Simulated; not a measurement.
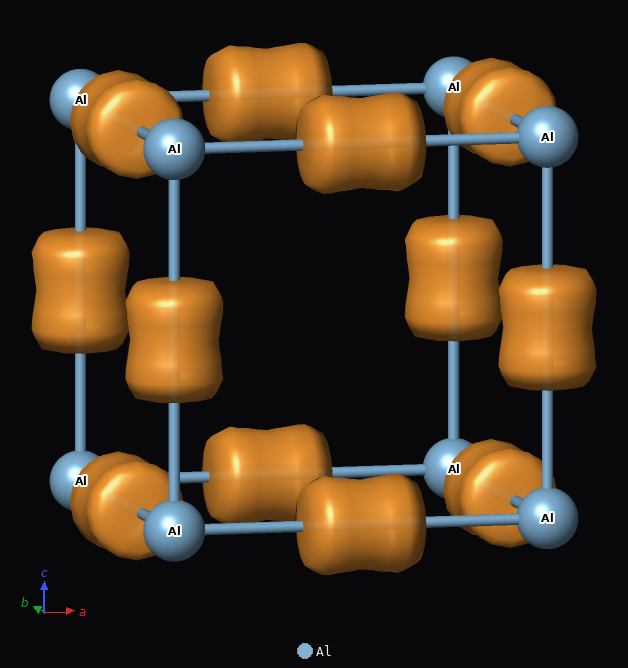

*Al. Isosurface of the electron localisation function at 0.75 (orange), seen slightly off an axis. Core shells and regions of very low density are left out. Sticks mark near contacts.*

Space group Pm-3m; a generated structure, not necessarily the stable one.

All numbers below come from Kohn-Sham DFT of a periodic cell, HSEsol, built-in PAW.

Describe the localisation domains.

At this value the surface marks out three regions between bonded Al–Al atoms, counted in one cell of 1 atoms. Any copies at cell faces, edges or corners count once. Along the contacts the grid gives the following. Al–Al (2.72 Å): the ELF peaks at about 0.80 between the atoms.

Does the calculation make it a metal, or give it a gap?

It is metallic or semimetallic at this level of theory: no gap opens.

Cost: the HSEsol band structure behind this needed 19 s of wall time on one NVIDIA H100 GPU, with 2 threads of AMD EPYC 7R13 (Zen 3). The host was shared, so the time is rough. The program was a development build.
